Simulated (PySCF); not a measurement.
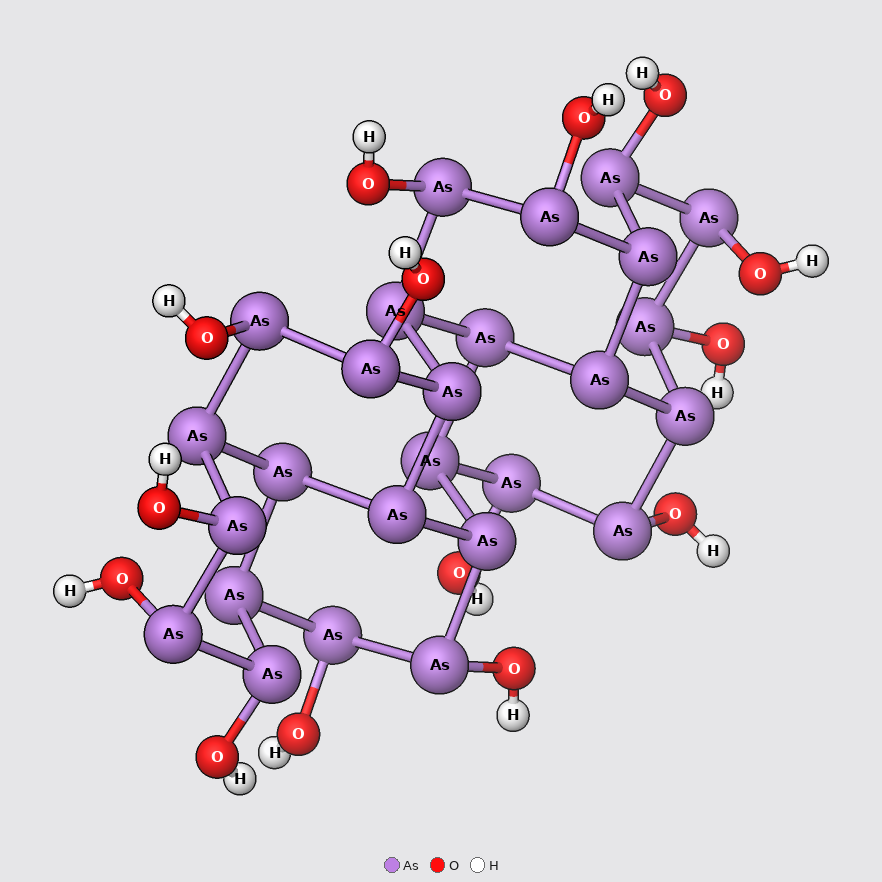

The geometry was computed by an optimisation with GFN2-xTB. No frequency run is at hand to confirm it as a minimum. Properties computed with PBE/def2-SVP, gas phase (PySCF 2.14.0). Excitations: vertical, linear response.

Computed properties:

The species is As26H14O14 (`O[As]1[As](O)[As]2[As](O)[As](O)[As]3[As]4[As](O)[As](O)[As]5[As](O)[As](O)[As](O)[As]6[As](O)[As](O)[As]([As]7[As](O)[As](O)[As]([As]1O)[As]2[As]37)[As]4[As]56`).
- dipole moment: 0.02 D
- HOMO energy (Kohn–Sham orbital): −4.52 eV
- LUMO energy (Kohn–Sham orbital): −2.91 eV
- HOMO–LUMO gap: 1.61 eV
- mean static polarisability: 947.6 bohr³
- lowest vertical singlet excitation: 1.74 eV
- its oscillator strength: 0.000
- brightest of the 6 lowest singlets: 1.76 eV
- its oscillator strength: 0.10

The geometry is semi-empirical. Around As such bond lengths and angles can be off by a tenth of an ångström or more and by several degrees, and values that hang on the shape move with them.

The TDDFT PBE/def2-SVP run behind this (54 atoms in its input) took 2.9 min on 8 threads of AMD EPYC 7R43, with a peak memory of 6 GiB. The host was shared with other jobs, which can slow a run.
